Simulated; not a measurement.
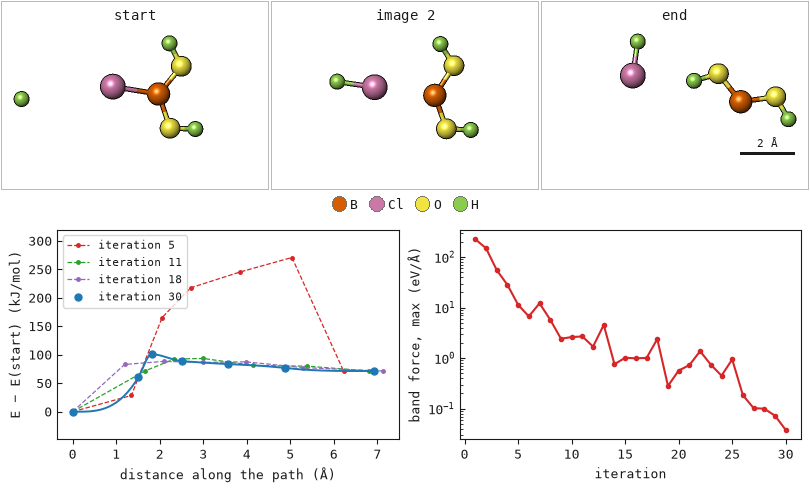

NEB run on BH$_{3}$O$_{2}$Cl (multiplicity 2), made up at the start of BH$_{2}$O$_{2}$Cl and H. Images are numbered from 0 (start) to 6 (end). The plot follows the band through its iterations. A ball-and-stick model, seen face on.

Theory: UKS PBE/def2-SVP. Run with 5 movable images; climbing image; force threshold 0.05 eV/Å; iteration limit 60; starting path through a guess of the saddle point.

**Judge this run.**

The run is converged, with reservations. The band converged in 30 iterations. The largest component of the band force went from 230 to 0.038 eV/Å. The climbing image converged on the top of the path. Its curvatures weren't checked. The first iteration put the highest image at 4589.0 kJ/mol. The energy climbs by 101.0 kJ/mol to image 2 and then falls by 29.4 kJ/mol, so the end point sits at +71.5 kJ/mol.

Limits of the set-up: the start holds two separate molecules, 3.5 Å apart at their closest, whose relative position is a soft coordinate and is computed without a dispersion correction.

The run took 3.8 min on 2 threads of Arm Neoverse V1, on a shared host, peak memory 0.15 GiB.
